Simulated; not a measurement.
# WSe: what the fields show

```
W Se
1.0
     3.74996    0.00000    0.00000
     0.00000    3.74996    0.00000
     0.00000    0.00000    3.74996
W Se
1 1
Direct
  0.00000 0.00000 0.00000
  0.50000 0.50000 0.50000
```

Space group Pm-3m; started from the CsCl (B2) prototype, which need not be the ambient phase; computed pressure about −8 GPa in this cell; Hubbard U of 6.2 eV on W d only; spin-polarised.

Method: DFT PBE+U, scalar-relativistic, plane waves, PAW.

In a PAW calculation such maps are meaningful between the atoms, not at the nuclei.

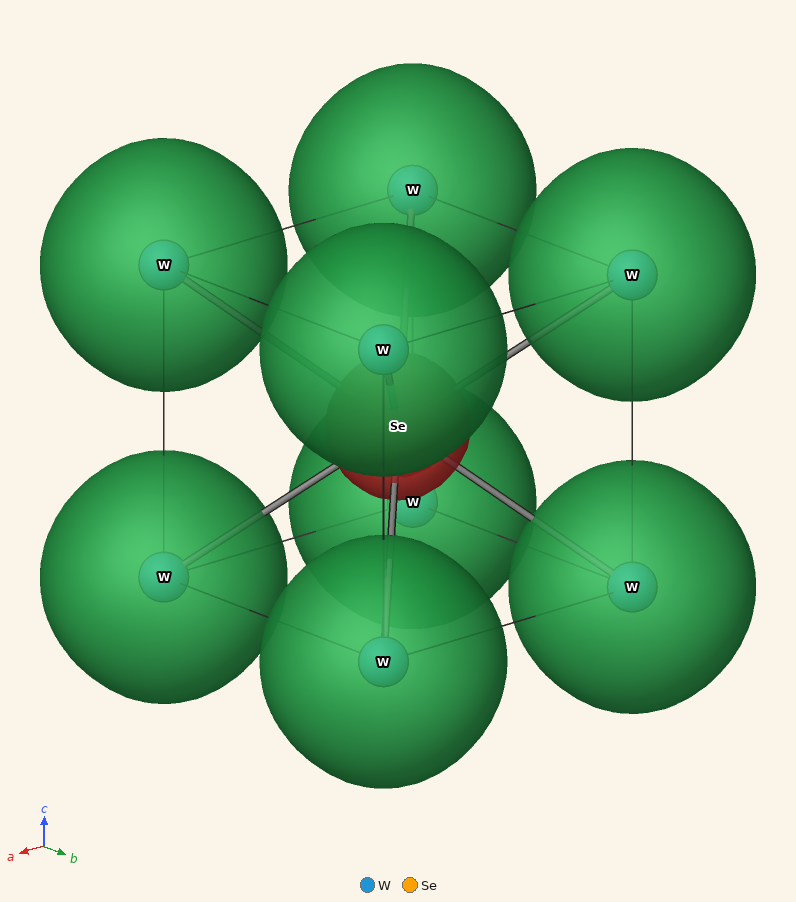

Figure 1. Isosurfaces of the magnetisation density (up minus down) at +0.1 (green) and −0.1 e/Å³ (red), seen at an oblique angle. Sticks mark near contacts.

### Where is the spin, and how is it ordered?

The largest spin moments sit on W: +3.8 μB in one cell of 2 atoms, with smaller moments on Se (up to −0.61 μB): parallel moments on the main sites in this solution. The cell of the calculation (2 atoms) carries 4.0 μB of net spin moment.

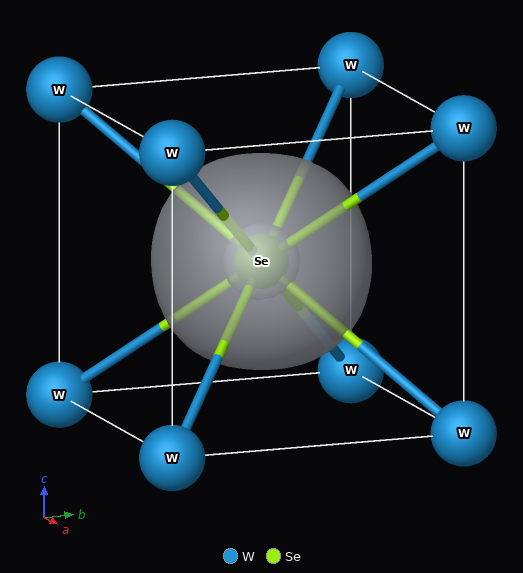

Figure 2. Isosurface of the electron localisation function at 0.55 (grey), seen slightly off an axis. Core shells and regions of very low density are left out. Sticks mark near contacts.

### Identify the bonds, lone pairs and shells in this picture.

The ELF exceeds this value in one region wrapped around Se (its valence shell), counted in one cell of 2 atoms. Regions shared between cells count once. Along the contacts the grid gives the following. W–Se (3.25 Å): the ELF is about 0.30 at the midpoint.

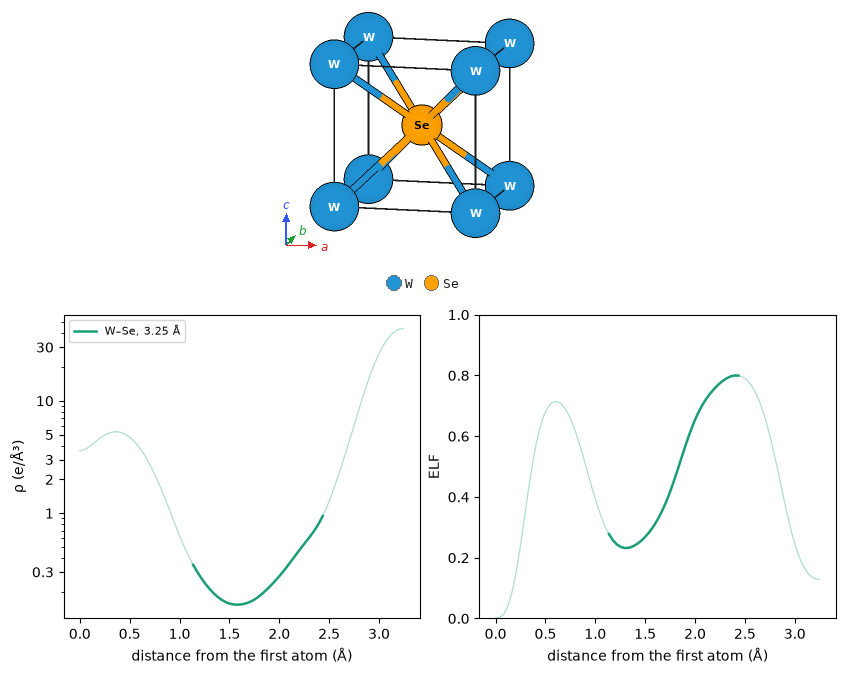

Figure 3. Valence electron density and ELF along straight lines between neighbouring atoms. Thin, pale parts lie inside the atomic spheres. The structure is drawn too.

### What can be read from the curves?

W–Se (3.25 Å): ρ at the midpoint is about 0.15 e/Å³; the ELF is about 0.30 at the midpoint.

### Does the calculation make it a metal, or give it a gap?

It has no gap at the Fermi level in this calculation; for some compounds with open d or f shells that is a failure of the functional, or of the magnetic order tried, and not a property.

A run of the PBE+U single point behind this (2 atoms in its input) took 16 s of wall time on one thread of Intel Xeon at 2.7 GHz, with a peak memory of 0.51 GiB. The command was `dft run input.yaml --threads 1 --pin off --max-ram 2560MiB --backend cpu --events-out ev --progress --plain --runs-dir out`. The host was shared with other jobs. The program was a development build.
